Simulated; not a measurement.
# Single-point calculation of C2HFZn

The run: single-point calculation of C2HFZn, SMILES C#[C][Zn][F]. Method and program: UKS r2SCAN-d4/def2-TZVPPP.

The geometry was changed on purpose from one at this level: PBE0-D4/def2-TZVP.

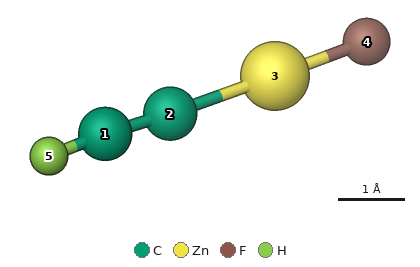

Fig. 1: The input geometry (ball-and-stick view, seen at a tilt; atoms are numbered from 1 in the order of the input). Sticks mark near contacts. Bond lengths as drawn: C–C 1.19 Å, C–H 1.04 Å, C–Zn 1.91 Å and F–Zn 1.68 Å.

Input file:
```yaml
crystal:
  periodic: [false, false, false]
  atoms:
    - {symbol: C, position_ang: [1.040018, 0.838192, 0.918525]}
    - {symbol: C, position_ang: [0.292977, 0.225505, 0.219746]}
    - {symbol: Zn, position_ang: [-0.930439, -0.811804, -0.812012]}
    - {symbol: F, position_ang: [-1.994717, -1.744224, -1.724192]}
    - {symbol: H, position_ang: [1.689244, 1.430946, 1.483007]}
basis:
  gaussian: {orbitals: def2-TZVPPP, final_grid: {core_spheres: 5, valence_spheres: 4, degree: 11}}
magnetization: {spin_polarized: true, initial_magnetization: 0}
hamiltonian: {xc: {name: r2SCAN}, dispersion: d4, pseudopotentials: {relativity: none}}
```

Hardware: 2 threads of Arm Neoverse V1, 23 GiB of memory available, shared host.

Launch command:
```bash
dft run in.yaml --threads 2 --pin off --events-out ev --progress --plain --max-ram 4352MiB
```

Log:
```
Error: [file] can't be read: No such file or directory (os error 2)
```

What the run reported:

- outcome: refused by the program

Diagnosis:

The input was spoiled on purpose: basis. The program refused the input: “[file] can't be read: No such file or directory (os error 2)”

The run behind this (5 atoms in its input) lasted 0.05 s of wall time on 2 threads of Arm Neoverse V1. The machine was shared with other jobs. The program was a development build.
